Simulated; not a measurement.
# Sc2CrC3: from a guess to a relaxed structure, part 2 of 3

Where does this trial cell of Sc2CrC3 go when cell and atoms are let free?

DFT PBE, scalar-relativistic, plane waves, PAW. The steps go on from the part before.

## (4) Relaxation on the finer mesh

The end of the coarse run is made exact in the group found at a tolerance of 0.06 Å and reduced to its primitive cell.

The input, input.yaml:

```yaml
crystal:
  lattice:
    - [7.2967014395, 0.0, 0.0]
    - [-3.6483507197, 6.3191288104, 0.0]
    - [0.0, 0.0, 2.9176984076]
  atoms:
    - { symbol: Sc, position: [0.3333333333, 0.6666666667, 0.5] }
    - { symbol: Sc, position: [0.6666666667, 0.3333333333, 0.5] }
    - { symbol: Cr, position: [0.0, 0.0, 0.5], spin: 4.75 }
    - { symbol: C, position: [0.5, 0.0, 0.5], spin: -0.17 }
    - { symbol: C, position: [0.0, 0.5, 0.5], spin: -0.17 }
    - { symbol: C, position: [0.5, 0.5, 0.5], spin: -0.17 }
basis:
  ecutwfc: 420
kpoints:
  mp_grid: { grid: [6, 6, 12] }
hamiltonian:
  xc: pbe
scf:
  occupations: { method: gaussian, width: 0.1 }
output:
  forces: true
  stress: true
  eigenvalues: true
  populations: true
magnetization:
  spin_polarized: true
relax:
  adjacent_minimum: "off"
  f_tol: 0.01
  max_steps: 80
  cell: { stress_tol: 0.05 }
```

Started as:

```
dft run input.yaml --threads 1 --pin off --max-ram 2560MiB --backend cpu --events-out ev --progress --plain --runs-dir out
```

Output:

```text
Warning: RAYON_NUM_THREADS=1 ignored (pool sized by the plan → 1); use --threads N
Engine: dft, x86_64-unknown-linux-gnu
Pseudopotentials: kind: paw
Pseudopotential: Sc, paw, valence charge 11, recommended cutoff 420 eV (normal), Sc.paw
Pseudopotential: Cr, paw, valence charge 14, recommended cutoff 420 eV (normal), Cr.paw
Pseudopotential: C, paw, valence charge 4, recommended cutoff 420 eV (normal), C.paw
Functional definition: PBE
  parameter kappa = 0.804
  parameter beta = 0.06672455060314922
  exchange = pbe_x(kappa = kappa, mu = beta*pi^2/3)
  correlation = pbe_c(beta = beta)
Crystal: 6 atoms, lattice volume = 134.532 Å³
Basis set: ecut = 420 eV, 2601 PW (Γ), exchange–correlation on 100×100×40 points (8 copies of the dense FFT grid, shifted against one another)
Bands: 33, of which v1, the nominal top of the filled ones, is band 24 counted from 1 (23 counted from 0)
Symmetry: 24 space group operations
Space group: P6/mmm (ITA 191), of the structure as read, at distance tolerance 5.1e-5 Å
Magnetic group: BNS 191.233 (UNI 1463), of the structure as read, at distance tolerance 5.1e-5 Å
k-points: 49 of 432
Non-local potential: Sc, projectors of the file, l = 0: 3, l = 1: 2, l = 2: 3, l = 3: 1
Non-local potential: Cr, projectors of the file, l = 0: 3, l = 1: 2, l = 2: 3, l = 3: 1
Non-local potential: C, projectors of the file, l = 0: 2, l = 1: 2, l = 2: 1
PAW form: soft (Blöchl's): semilocal exchange-correlation on the pseudo side does not see the compensation charge
PAW one-centre angular grid: Sc, 590 points (default); XC on 64 Gauss nodes
PAW one-centre angular grid: Cr, 590 points (default); XC on 64 Gauss nodes
PAW one-centre angular grid: C, 110 points (default); XC on 64 Gauss nodes
Initial density: superposition of atomic densities (chi_scale 0.1, normalization cell, long waves kept (reshape's long-wave potential 0.06 eV rms))
Starting moments: Σ|m| = 5.26 μB on 4 of 6 sites
Initial wavefunctions: pseudopotential atomic-orbital guess
Functional: x = pbe(κ = 0.804, μ = 0.2195149727645171), c = pbe(β = 0.06672455060314922)
SCF iter   1: F=—  HF=-8378.438159 eV  |F-HF|=—  |Δ(HF+E_count)|=         —  Δρ=1.37e-1 (↑1.37e-1 ↓5.21e-2)  dr2=1.12e2  dr2_m=4.19e0  M=2.322 μB ∫|m|=2.691 μB  β_m=0.30  ethr=3.10e-3  ⟨swp⟩=5.0  Hψ=11035  notcnv=0
Mixer restart at iter 1: flushing history
preconditioner: auto → Kerker (q_TF=auto, 2.298 Å⁻¹)  [metal: Δε(μ)=0.010 eV  Ē_g=5.718 eV  σ=0.100 eV  W_gap=0.06  n_scr=20 (ndim 8)  ℏωp=15.7 eV  f_vac=0.000  D(μ)=4.82/eV (n_scr^D=32)]
spin=Collinear: Kerker preconditioning applied to the charge; magnetization (m = ρ↑ − ρ↓) channel mixes plain (no charge-response kernel on spin).
SCF iter   2: F=—  HF=-8386.652646 eV  |F-HF|=—  |Δ(HF+E_count)|=    8.21e0  Δρ=4.14e-2 (↑4.14e-2 ↓2.70e-2)  dr2=9.78e0  dr2_m=4.35e-1  M=4.011 μB ∫|m|=4.670 μB  β_m=0.30  ethr=3.10e-3  ⟨swp⟩=4.2  Hψ=8786  notcnv=0  defer=243
SCF iter   3: F=—  HF=-8387.446208 eV  |F-HF|=—  |Δ(HF+E_count)|=   7.94e-1  Δρ=2.67e-2 (↑2.67e-2 ↓2.10e-2)  dr2=6.26e0  dr2_m=1.57e-1  M=3.951 μB ∫|m|=4.791 μB  β_m=0.57  ethr=3.10e-3  ⟨swp⟩=2.5  Hψ=5942  notcnv=0  defer=244
SCF iter   4: F=—  HF=-8387.404355 eV  |F-HF|=—  |Δ(HF+E_count)|=   4.19e-2  Δρ=1.42e-2 (↑1.42e-2 ↓9.25e-3)  dr2=7.12e-1  dr2_m=4.11e-2  M=4.139 μB ∫|m|=5.245 μB  β_m=0.57  ethr=3.10e-3  ⟨swp⟩=3.8  Hψ=7277  notcnv=0  defer=215
SCF iter   5: F=—  HF=-8387.784373 eV  |F-HF|=—  |Δ(HF+E_count)|=   3.80e-1  Δρ=8.02e-3 (↑8.02e-3 ↓4.60e-3)  dr2=2.11e-1  dr2_m=1.26e-2  M=4.164 μB ∫|m|=5.371 μB  β_m=0.79  ethr=1.48e-3  ⟨swp⟩=3.0  Hψ=5503  notcnv=0  defer=192
SCF iter   6: F=—  HF=-8387.995680 eV  |F-HF|=—  |Δ(HF+E_count)|=         —  Δρ=4.90e-3 (↑4.90e-3 ↓2.76e-3)  dr2=1.04e-1  dr2_m=7.40e-3  M=4.164 μB ∫|m|=5.512 μB  β_m=0.79  ethr=4.40e-4  ⟨swp⟩=3.0  Hψ=5679  notcnv=0  defer=198
Mixer restart at iter 6: flushing history
SCF iter   7: F=—  HF=-8388.012122 eV  |F-HF|=—  |Δ(HF+E_count)|=   1.64e-2  Δρ=4.67e-3 (↑4.67e-3 ↓1.66e-3)  dr2=3.71e-2  dr2_m=5.82e-3  M=4.127 μB ∫|m|=5.530 μB  β_m=0.65  ethr=2.17e-4  ⟨swp⟩=2.9  Hψ=6830  notcnv=0  defer=213
SCF iter   8: F=—  HF=-8388.010424 eV  |F-HF|=—  |Δ(HF+E_count)|=   1.70e-3  Δρ=1.23e-3 (↑1.23e-3 ↓1.05e-3)  dr2=5.40e-3  dr2_m=8.38e-4  M=4.143 μB ∫|m|=5.585 μB  β_m=0.74  ethr=7.73e-5  ⟨swp⟩=2.4  Hψ=6001  notcnv=0  defer=209
SCF iter   9: F=—  HF=-8388.013749 eV  |F-HF|=—  |Δ(HF+E_count)|=   3.33e-3  Δρ=7.13e-4 (↑7.13e-4 ↓6.45e-4)  dr2=2.57e-3  dr2_m=2.37e-4  M=4.135 μB ∫|m|=5.621 μB  β_m=0.76  ethr=1.13e-5  ⟨swp⟩=2.4  Hψ=5045  notcnv=0  defer=212
SCF iter  10: F=—  HF=-8388.014939 eV  |F-HF|=—  |Δ(HF+E_count)|=   1.19e-3  Δρ=2.45e-4 (↑2.29e-4 ↓2.45e-4)  dr2=7.27e-4  dr2_m=2.54e-5  M=4.133 μB ∫|m|=5.660 μB  β_m=0.82  ethr=5.36e-6  ⟨swp⟩=2.1  Hψ=4485  notcnv=0  defer=219
SCF iter  11: F=—  HF=-8388.015213 eV  |F-HF|=—  |Δ(HF+E_count)|=   2.74e-4  Δρ=3.24e-4 (↑3.24e-4 ↓6.21e-5)  dr2=1.88e-4  dr2_m=2.97e-5  M=4.135 μB ∫|m|=5.682 μB  β_m=0.91  ethr=1.51e-6  ⟨swp⟩=2.1  Hψ=4508  notcnv=0  defer=217
SCF iter  12: F=—  HF=-8388.015255 eV  |F-HF|=—  |Δ(HF+E_count)|=   4.22e-5  Δρ=4.33e-5 (↑4.33e-5 ↓3.01e-5)  dr2=5.97e-6  dr2_m=6.18e-7  M=4.134 μB ∫|m|=5.685 μB  β_m=0.95  ethr=3.91e-7  ⟨swp⟩=1.9  Hψ=3991  notcnv=0  defer=216
SCF iter  13: F=—  HF=-8388.014748 eV  |F-HF|=—  |Δ(HF+E_count)|=   5.07e-4  Δρ=2.74e-5 (↑2.74e-5 ↓1.35e-5)  dr2=3.41e-6  dr2_m=2.06e-7  M=4.133 μB ∫|m|=5.686 μB  β_m=0.97  ethr=1.24e-8  ⟨swp⟩=2.1  Hψ=5378  notcnv=0  defer=216
SCF iter  14: F=—  HF=-8388.014749 eV  |F-HF|=—  |Δ(HF+E_count)|=   7.11e-7  Δρ=7.11e-6 (↑7.11e-6 ↓4.09e-6)  dr2=3.65e-7  dr2_m=1.76e-8  M=4.133 μB ∫|m|=5.687 μB  β_m=0.99  ethr=7.11e-9  ⟨swp⟩=2.0  Hψ=3869  notcnv=0  defer=216
SCF iter  15: F=—  HF=-8388.014749 eV  |F-HF|=—  |Δ(HF+E_count)|=   9.79e-8  Δρ=3.22e-6 (↑3.22e-6 ↓1.12e-6)  dr2=3.62e-8  dr2_m=2.73e-9  M=4.133 μB ∫|m|=5.687 μB  β_m=0.99  ethr=7.60e-10  ⟨swp⟩=2.0  Hψ=3971  notcnv=0  defer=216
iter 16 did not close the SCF: its close was put off until two iterations running show no level that it waits for move by more than its bar (scf_convergence_deferred on its scf_iter line)
SCF iter  16: F=-8388.014749 eV  HF=-8388.014749 eV  |F-HF|=5.82e-11  |Δ(HF+E_count)|=   3.49e-9  Δρ=3.84e-7 (↑3.84e-7 ↓2.53e-7)  dr2=3.07e-10  dr2_m=5.40e-11  M=4.133 μB ∫|m|=5.687 μB  β_m=1.00  ethr=7.53e-11  ⟨swp⟩=10.4  Hψ=14056  notcnv=0
iter 17 did not close the SCF: its close was put off until two iterations running show no level that it waits for move by more than its bar (scf_convergence_deferred on its scf_iter line)
SCF iter  17: F=-8388.014749 eV  HF=-8388.014749 eV  |F-HF|=1.22e-10  |Δ(HF+E_count)|=  2.98e-10  Δρ=2.05e-7 (↑2.05e-7 ↓8.50e-8)  dr2=1.75e-10  dr2_m=1.17e-11  M=4.134 μB ∫|m|=5.687 μB  β_m=1.00  ethr=1.00e-12  ⟨swp⟩=1.0  Hψ=8884  notcnv=0
SCF iter  18: F=-8388.014749 eV  HF=-8388.014749 eV  |F-HF|=3.64e-12  |Δ(HF+E_count)|=  2.73e-11  Δρ=3.65e-8 (↑2.21e-8 ↓3.65e-8)  dr2=7.71e-12  dr2_m=3.00e-13  M=4.134 μB ∫|m|=5.687 μB  ethr=1.00e-12  ⟨swp⟩=1.0  Hψ=6962  notcnv=0
SCF 1 converged in 18 iterations: F = -8388.014749 eV  dr2 = 7.71e-12
relax step   1: F+E_penalty+E_count = -8388.01474895 eV  Δ(F+E_penalty+E_count) = +0.000e0 eV  max|allowed force component| = 5.590e-18 eV/Å  Δτ_max = 0.0000 Å  P = -0.005 GPa  Ω = 134.532 Å³  (18 SCF iters, dr2 threshold 1.00e-7 eV, accepted)
[... from here on, the SCF cycles and remarks between the steps are left out ...]
relax step   2: F+E_penalty+E_count = -8388.05021225 eV  Δ(F+E_penalty+E_count) = -3.546e-2 eV  max|allowed force component| = 8.866e-18 eV/Å  Δτ_max = 0.0000 Å  P = -0.019 GPa  Ω = 137.304 Å³  energy of the carried Pulay correction = -1.902e-3 eV  (9 SCF iters, dr2 threshold 6.00e-7 eV, accepted)
relax step   3: F+E_penalty+E_count = -8388.05167376 eV  Δ(F+E_penalty+E_count) = -1.462e-3 eV  max|allowed force component| = 7.201e-18 eV/Å  Δτ_max = 0.0000 Å  P = +0.020 GPa  Ω = 137.945 Å³  energy of the carried Pulay correction = -2.326e-3 eV  (8 SCF iters, dr2 threshold 5.06e-7 eV, accepted)
relax step   4: F+E_penalty+E_count = -8388.05156951 eV  Δ(F+E_penalty+E_count) = +1.042e-4 eV  max|allowed force component| = 1.022e-17 eV/Å  Δτ_max = 0.0000 Å  P = -0.011 GPa  Ω = 138.119 Å³  energy of the carried Pulay correction = -2.452e-3 eV  (8 SCF iters, dr2 threshold 6.96e-9 eV, accepted)
relax step   5: F+E_penalty+E_count = -8388.05499194 eV  Δ(F+E_penalty+E_count) = -3.422e-3 eV  max|allowed force component| = 8.095e-18 eV/Å  Δτ_max = 0.0000 Å  P = +0.018 GPa  Ω = 138.119 Å³  stress off target by 6.60e-2 GPa  SCF on the basis re-selected at this cell (its energy is not comparable with the rows above)  (12 SCF iters)
relax step   6: F+E_penalty+E_count = -8388.05492278 eV  Δ(F+E_penalty+E_count) = +6.916e-5 eV  max|allowed force component| = 1.137e-17 eV/Å  Δτ_max = 0.0000 Å  P = +0.001 GPa  Ω = 138.282 Å³  energy of the carried Pulay correction = -1.063e-4 eV  (8 SCF iters, dr2 threshold 1.09e-8 eV, accepted)
relax step   7: F+E_penalty+E_count = -8388.05501669 eV  Δ(F+E_penalty+E_count) = -9.391e-5 eV  max|allowed force component| = 1.156e-17 eV/Å  Δτ_max = 0.0000 Å  P = +0.002 GPa  Ω = 138.282 Å³  stress off target by 3.86e-3 GPa  SCF on the basis re-selected at this cell (its energy is not comparable with the rows above)  (8 SCF iters)
basis re-selected at this cell: Δ(F+E_penalty+E_count) = -9.391e-5 eV, ΔP = +0.001 GPa vs the last step (what re-selecting the basis moved, of the pressure what is left beyond the Pulay correction that the steps carried, after the strain that the cell walked since its last selection, with what the two solves' SCF thresholds leave and, on support functions, any second-order correction that the steps lacked; it is no measure of the basis error at this ecutwfc). This SCF's stress stands 3.86e-3 GPa from its target on what of the cell is left free (relax.cell.stress_tol is 5.00e-2 GPa) and its largest allowed force component is 1.16e-17 eV/Å (relax.f_tol is 1.00e-2 eV/Å): within both
SCF converged after 8 iterations
Magnetization: 4.1650 μB (26.0825 up, 21.9175 down)
Absolute magnetization: 5.6965 μB (∫|ρ↑−ρ↓|, with the PAW one-centre terms)
Spin contamination: 0.7164 ħ² per cell (⟨S²⟩ above its minimum at these occupations)
Per-site moments (μB) at R_I (Å): [(-0.00577142358361925, 0.8638484834332044), (-0.005771423583619151, 0.8638484834332044), (4.369040893843079, 1.251554574220262), (-0.13762030075907078, 0.8638484834332044), (-0.1376203007590711, 0.8638484834332044), (-0.13762030075907195, 0.863848483433205)]
Free energy (F): -8388.055017 eV
Harris-Foulkes:  -8388.055017 eV  (|F-HF|=1.46e-11)
Internal energy: -8388.034616 eV  (E = F + TS)
E sigma→0 (E₀):  -8388.044816 eV
Entropy (-TS):   -0.020401 eV (-3.400 meV/atom)
Fermi energy:    4.238729 eV
--- Per-component energies (eV) ---
  E_band       = -769.417489
  E_kinetic    = 1107.929972
  E_local      = -4736.145422  (includes V_loc(G=0)·N_el)
  E_nonlocal   = 340.441278
  E_hartree    = 1808.410501
  E_xc         = -480.159460
  E_vxc        = -598.082446  (∫ρ·V_xc dr)
  E_paw        = -3409.145377  (= ΣΔE_a)
  E_vpaw       = -500.382188  (= ΣTr[D̂ρ^β])
  E_aug_tail   = 0.000412  (compensation charges beyond the density's cutoff)
  E_ewald      = -3019.366520
  E_smearing   = -0.020401  (= −TS)
  E_closure    = 0.000000  (closes the sum)
  Σ components = -8388.055017   (vs F -8388.055017, Δ=0.00e0)
--- Forces (eV/Å), atoms counted from 1 ---
  atom   1  Sc    -0.00000000    -0.00000000    -0.00000000
  atom   2  Sc     0.00000000     0.00000000     0.00000000
  atom   3  Cr    -0.00000000     0.00000000     0.00000000
  atom   4  C     -0.00000000     0.00000000     0.00000000
  atom   5  C      0.00000000     0.00000000     0.00000000
  atom   6  C      0.00000000     0.00000000     0.00000000
  max |Σ_I F_I| component: 3.94e-30 eV/Å
--- Stress (GPa, compression-positive) ---
        0.001259       0.000000      -0.000000
        0.000000       0.001259       0.000000
       -0.000000       0.000000       0.003862
  P = ⅓ Tr σ = 0.0021 GPa (0.021 kbar)
--- Band table (eV; the first three rows and the last of 98) ---
  k-point 0 ↑: bands = ["-68.0534", "-43.9302", "-43.9295", "-39.5024", "-39.4283", "-39.4283", "-22.7991", "-22.7960", "-22.5084", "-22.5084", "-22.4858", "-22.4858", "-4.7790", "-3.8645", "-3.8645", "1.4283", "2.0832", "2.5758", "2.5758", "3.4111", "3.4111", "3.4873", "3.7973", "3.7973", "3.8135", "3.8135", "4.6049", "4.7750", "5.3084", "5.8575", "5.8575", "6.8533", "7.5226"]
[... 3 lines left out ...]
--- Relaxed structure (5 steps of the walk, 5 accepted, 2 SCFs on fresh bases) ---
  F+E_penalty+E_count = -8388.05501669 eV   max|allowed force component| = 1.156e-17 eV/Å   (the final SCF, on the basis selected at the relaxed cell)
  cell:  # Å, volume = 138.2818 Å³
    - [7.2544458828976115, -2.8700358241278634e-11, -2.9939810742606027e-33]
    - [-3.6272229414239505, 6.282534424983112, 1.4969905371200434e-33]
    - [-1.1971894266485433e-33, 0.0, 3.034071695079423]
  atoms:
    - { symbol: Sc, position: [0.3333333333333333, 0.6666666666666667, 0.5] }
    - { symbol: Sc, position: [0.6666666666666667, 0.33333333333333337, 0.5] }
    - { symbol: Cr, position: [6.497549682086586e-34, -2.0583081576078682e-35, 0.5] }
    - { symbol: C, position: [0.4999999999999999, 3.769476779499978e-46, 0.5] }
    - { symbol: C, position: [2.7755575615628914e-17, 0.5, 0.5] }
    - { symbol: C, position: [0.5, 0.5, 0.5] }
--- Löwdin populations: 6 sites ---
  site symbol       q [e]    m [muB]
     0     Sc     10.1981    -0.0214
     1     Sc     10.1981    -0.0214
     2     Cr     13.5012     4.9477
     3      C      4.6395    -0.2568
     4      C      4.6395    -0.2568
     5      C      4.6395    -0.2568
  spilling = 0.003833 (of n_electrons = 48.000000)
```

Wall time 7.6 min (1 thread of AMD EPYC (Zen 3), shared host); peak memory 0.69 GiB.

The steps of the relaxation:

| step | energy from step 1 (eV/cell) | largest force component (eV/Å) | pressure (GPa) | volume (Å³) |
| --- | --- | --- | --- | --- |
| 1 | 0.0000 | 0.0000 | 0.00 | 134.53 |
| 2 | -0.0355 | 0.0000 | -0.02 | 137.30 |
| 3 | -0.0369 | 0.0000 | 0.02 | 137.95 |
| 4 | -0.0368 | 0.0000 | -0.01 | 138.12 |
| 5 | -0.0402 | 0.0000 | 0.02 | 138.12 |
| 6 | -0.0402 | 0.0000 | 0.00 | 138.28 |
| 7 | -0.0403 | 0.0000 | 0.00 | 138.28 |

Step 1 is the start. Steps 5, 7 each repeat the geometry before them on a plane-wave basis chosen anew, so the energy can jump there without any move.

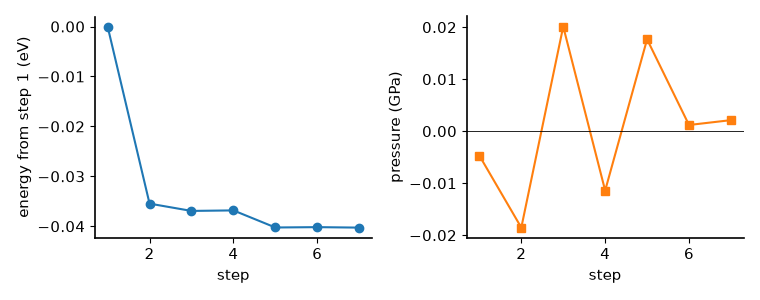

Energy and pressure along the relaxation.

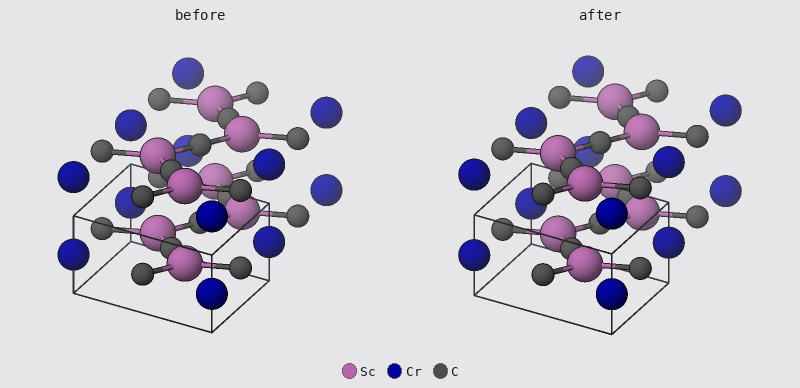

Before and after, at one scale.

|  | before | after | change |
| --- | --- | --- | --- |
| a (Å) | 7.297 | 7.254 | -0.6 % |
| b (Å) | 7.297 | 7.254 | -0.6 % |
| c (Å) | 2.918 | 3.034 | +4.0 % |
| volume (Å³/atom) | 22.42 | 23.05 | +2.8 % |
| shortest distance (Å) | 2.106 | 2.094 | -0.6 % |
| space group (0.01 Å) | P6/mmm | P6/mmm | same |

The run keeps the 24 symmetry operations of the start, so it could not have lowered the symmetry.

By site:

| atom | moment in the atom's sphere (μB) | Löwdin electrons |
| --- | --- | --- |
| Sc1 | -0.01 | 10.20 |
| Sc2 | -0.01 | 10.20 |
| Cr3 | 4.37 | 13.50 |
| C4 | -0.14 | 4.64 |
| C5 | -0.14 | 4.64 |
| C6 | -0.14 | 4.64 |

The Löwdin counts miss 0.18 of the 48 electrons, which the atomic orbitals do not span, so they are no charges.

(Part 2 of 3 ends here.)
